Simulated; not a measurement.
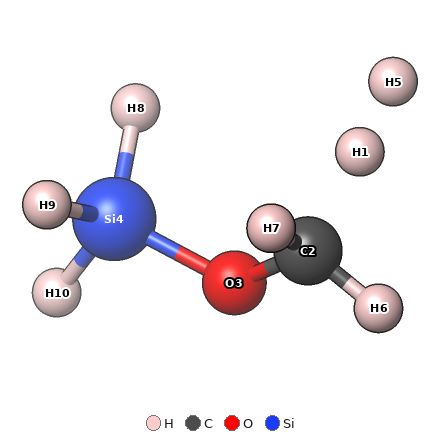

The system is the reacting system CH7OSi (fragments CH₆OSi + H where the first distance is long, H₂ + CH₅OSi where the second is long), spin multiplicity 2; the picture shows the reference structure. Coordinates scanned: (1) distance H1–H5 (bond that forms); (2) distance H1–C2 (bond that breaks). Relaxed at each point: all other coordinates. The grid has 8 × 8 points. Points are written as (first, second). Energies: kJ/mol, counted from the lowest grid point. All numbers below come from an electronic-structure code, UKS B3LYP-D4/def2-SVP.

Its coordinates:

```xyz
10

H    -0.3032    0.7902   -1.5382
C     0.2238   -0.4431   -1.1379
O    -0.3423   -0.8296    0.0466
Si   -0.0866   -0.1078    1.5436
H    -0.6844    1.6617   -1.7726
H    -0.0661   -1.1022   -1.9680
H     1.3062   -0.2260   -1.1007
H    -0.6764    1.2604    1.5775
H     1.3797   -0.0167    1.8127
H    -0.7509   -0.9867    2.5369
```

Range: distance H1–H5 (bond that forms) from 0.666 to 1.866 Å; distance H1–C2 (bond that breaks) from 0.963 to 2.163 Å.

Predict the map.

Answer. The lowest grid point is at (0.771 Å, 2.163 Å). It lies in a valley that leaves the map towards separated partners. Some other grid points that lie below all their computed neighbours, which need not make them true minima: (1.262 Å, 1.214 Å) (34 kJ/mol higher). The energy also falls towards the edge at (1.866 Å, 1.068 Å) (28 kJ/mol above the lowest), where a further well may lie outside the range. The highest grid point, (0.666 Å, 0.963 Å), lies 347 kJ/mol above the lowest. On the interpolated surface the lowest path from the side where the first distance is long, about (1.87 Å, 1.12 Å), to the side where the second distance is long, (0.771 Å, 2.163 Å), has its top at about (1.01 Å, 1.31 Å), about 12 kJ/mol above the start and 37 kJ/mol above the end.

```
second ↓, first →  0.666  0.771  0.917  1.082  1.262  1.454  1.656  1.866
            2.163     22      0     22     81    152    219    270    303
            1.953     32      7     24     76    140    196    238    264
            1.751     49     18     27     69    120    163    193    211
            1.559     75     35     31     57     91    119    137    147
            1.379    112     59     37     43     58     71     80     85
            1.214    165     95     52     37     34     35     36     37
            1.068    246    158     94     60     44     35     30     28
            0.963    347    247    168    122     96     82     74     69
```

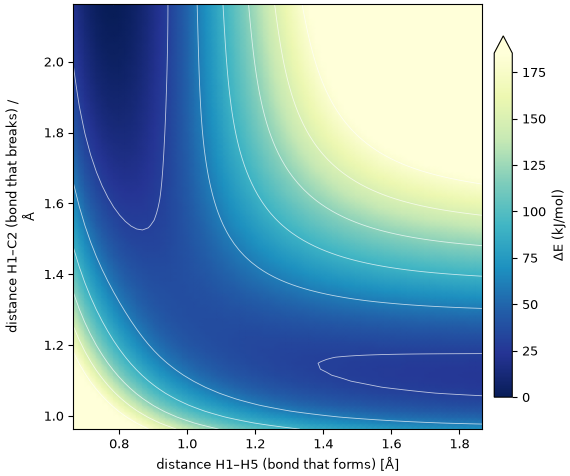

Drawn: a smooth colour map with a few white contour lines, one colour for all values above the top of the scale. Between grid points the surface is interpolated.

Each point was launched as `dft run input.yaml --threads 1 --pin off --max-ram 2560MiB --backend cpu --events-out ev --progress --plain --runs-dir out`. The whole map (64 points run) took 15 min on 1 thread of AMD EPYC 9R45 96-Core Processor (Zen 5), on a shared host.
